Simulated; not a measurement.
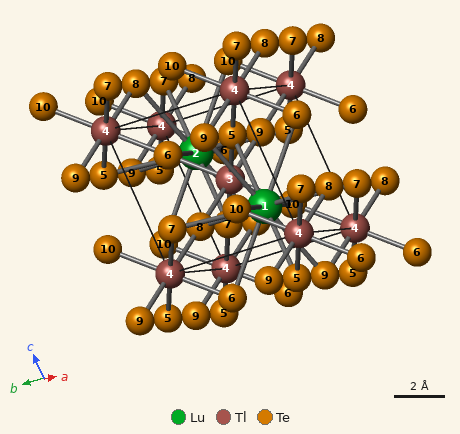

This is the input geometry for a relaxation of solid LuTlTe3 (built on the CsInF3-225 type type). Style: ball-and-stick. Shown: the cell of the calculation, from a free direction.

The calculation used an electronic-structure code, DFT, r2SCAN+rVV10, plane waves, PAW.

The input:
```yaml
crystal:
  lattice:
    - [0.0, 5.5659604015, 5.5659604015]
    - [5.5659604015, 0.0, 5.5659604015]
    - [5.5659604015, 5.5659604015, 0.0]
  atoms:
    - { symbol: Lu, position: [0.25, 0.25, 0.25] }
    - { symbol: Lu, position: [0.75, 0.75, 0.75] }
    - { symbol: Tl, position: [0.5, 0.5, 0.5] }
    - { symbol: Tl, position: [0.0, 0.0, 0.0] }
    - { symbol: Te, position: [0.250009001, 0.250009001, 0.749990999] }
    - { symbol: Te, position: [0.250009001, 0.749990999, 0.749990999] }
    - { symbol: Te, position: [0.749990999, 0.749990999, 0.250009001] }
    - { symbol: Te, position: [0.250009001, 0.749990999, 0.250009001] }
    - { symbol: Te, position: [0.749990999, 0.250009001, 0.749990999] }
    - { symbol: Te, position: [0.749990999, 0.250009001, 0.250009001] }
kpoints:
  mp_grid: { grid: [4, 4, 4] }
hamiltonian:
  xc: r2scan
  dispersion: rvv10
scf:
  occupations: { method: fermi_dirac, width: 0.03 }
relax:
  f_tol: 0.01
  cell: {}
  max_steps: 120
output:
  write_density: true
  write_potential: true
  elf: true
  volumetric_format: npy
```

Run as
```bash
dft run input.yaml --threads 4 --pin off --max-ram 4608MiB --backend cpu --events-out ev --progress --plain --runs-dir out
```

Predict the outcome.

Over 2 accepted moves (3 points after the start) the energy falls by 1.3 meV per atom. The largest force component goes from 0.0017 to 0.00084 eV/Å. Pressure: 0.76 GPa at the start and 0.00 GPa at the end. The SCF was repeated once at an unchanged geometry on a basis and grid sized afresh for the cell, which shifted the energy by 0.1 meV per atom at most. No atom moves by more than 0.005 Å relative to the cell. Cell: a = b = c 7.871 → 7.915 Å (+0.6 %). Volume +1.7 %. Near-neighbour distances that change, for instance: Lu1–Te10 3.936 → 3.957 Å, Tl3–Te10 2.783 → 2.798 Å. The space group stays Pm-3m (No. 221).

Final geometry:

```xyz
10
Lattice="0.0000 5.5967 5.5967 5.5967 0.0000 5.5967 5.5967 5.5967 0.0000" Properties=species:S:1:pos:R:3 pbc="T T T"
Lu    2.7983    2.7983    2.7983
Lu    8.3950    8.3950    8.3950
Tl    5.5967    5.5967    5.5967
Tl    0.0000    0.0000    0.0000
Te    5.5967    5.5967    2.7984
Te    8.3950    5.5967    5.5967
Te    5.5967    5.5967    8.3950
Te    5.5967    2.7984    5.5967
Te    5.5967    8.3950    5.5967
Te    2.7984    5.5967    5.5967
```

Cost: the r2SCAN+rVV10 relaxation behind this (10 atoms in its input) took 76 s of wall time on 4 threads of Arm Neoverse V2, with a peak memory of 2.7 GiB. The host was shared, so the time is rough. The program was a development build.
